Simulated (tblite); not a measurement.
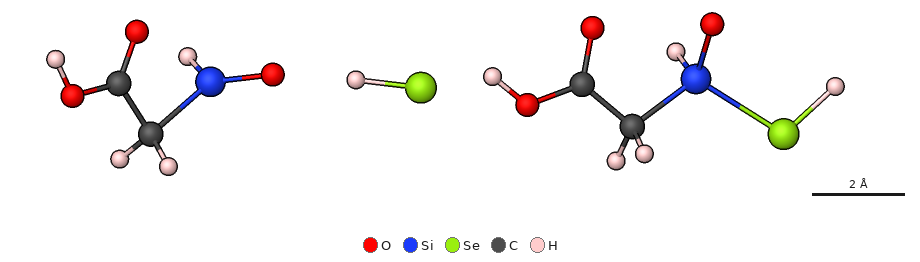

Two geometries of C2H5O3SeSi (multiplicity 2), drawn at one scale. One is the start of a relaxation, the other its converged end. Style: ball-and-stick. Shown at a tilt.

Computed with GFN2-xTB geometry optimisation, gas phase in tblite 0.8.0. 

Question: Which one is relaxed?

Answer: The left one is the relaxed one. The energy falls by 214.4 kJ/mol in 139 geometry steps. The atom that moves furthest after the best rigid fit is the Se atom (2.48 Å). Largest moves by element: Se 2.48 Å, O 1.54 Å, H 0.99 Å, Si 0.70 Å, C 0.57 Å. Near-neighbour distances that change, for instance: Se–Si 2.299 → 4.687 Å, O–Si 2.647 → 2.333 Å, O–Si 1.724 → 1.512 Å, H–Se 1.550 → 1.438 Å. Bonds break, among them: Se–Si (2.30 → 4.69 Å). Bond angles that change, for instance: O–Si–H 111.8° → 128.9°, Si–C–C 106.9° → 94.0°, O–Si–C 108.0° → 120.4°. Cost: 0.97 s on 1 thread of Arm Neoverse V1 (shared host).
